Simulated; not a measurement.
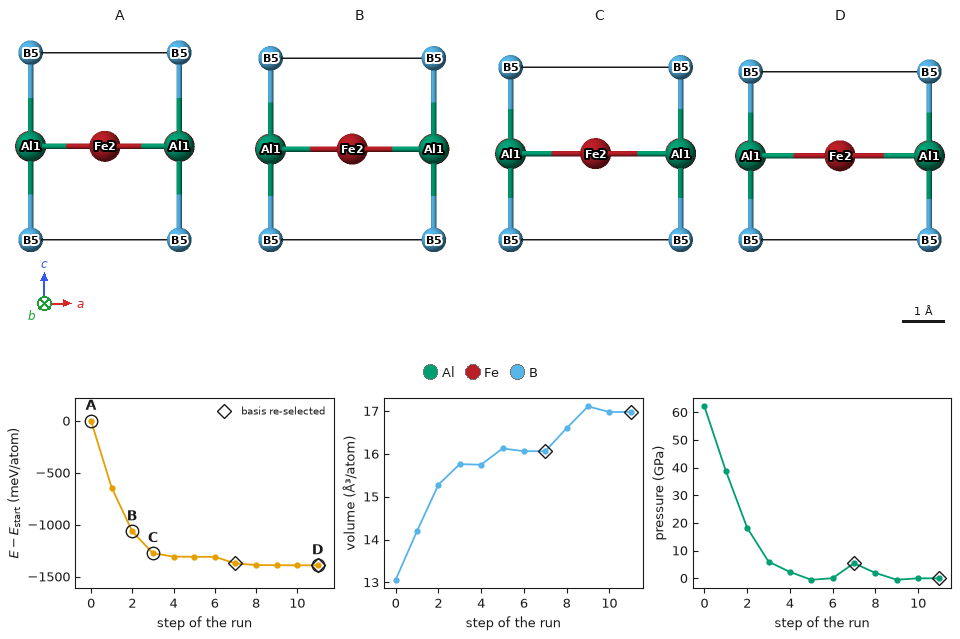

Frames of a relaxation of a crystal of AlFe3B (a generated structure, set up in P6/mmm) (coarse preliminary run), marked on the history of the run. A ball-and-stick model of the cell of the calculation, seen along the b axis.

Computed with DFT PBE, scalar-relativistic, plane waves, PAW. (plane-wave cutoff 420 eV; k-point mesh 6 × 6 × 4; occupations gaussian; smearing width 0.1 eV; collinear spin; cell and atoms relaxed; force threshold 0.04 eV/Å; at most 70 steps)

> Describe the path.

The atoms keep their places relative to the cell (all moves are under 0.005 Å). Cell: a = b 4.104 → 4.936 Å (+20.3 %), c 4.477 → 4.023 Å (−10.1 %). Volume +30.0 %. Among the contacts that change: Fe–Fe 2.052 → 2.468 Å, Al–Fe 2.052 → 2.468 Å, Al–B 2.239 → 2.012 Å. The space group stays P6/mmm (No. 191). Over 9 accepted moves (11 points after the start) the energy falls by 1391 meV per atom. All forces vanish by symmetry, so only the cell relaxes. The pressure goes from 62.11 to −0.05 GPa. The SCF was repeated twice at an unchanged geometry on a basis and grid sized afresh for the cell, which shifted the energy by 63.4 meV per atom at most. The run may lie on a higher electronic state than the lowest, so the end point isn't shown to be the ground-state structure. Cost: 5.3 min on 1 thread of AMD EPYC (Zen 3), with other jobs on the host, peak memory 0.6 GiB. From step 0 to 2: volume +17.0 %, energy −1065 meV per atom. From step 2 to 3: volume +3.1 %, energy −210 meV per atom. From step 3 to 11: volume +7.7 %, energy −117 meV per atom.

```csv
step,"E − E(0), meV/atom","pressure, GPa","volume, Å³/atom",note
0,0.00,62.11,13.059,
1,-643.04,38.85,14.198,
2,-1064.57,18.23,15.281,
3,-1274.28,5.99,15.760,
4,-1307.06,2.27,15.746,
5,-1308.95,-0.57,16.127,
6,-1309.13,0.01,16.062,
7,-1372.50,5.43,16.062,"same geometry, new basis"
8,-1388.33,1.91,16.600,
9,-1390.26,-0.55,17.108,
10,-1390.65,-0.03,16.978,
11,-1391.22,-0.05,16.978,"same geometry, new basis"
```
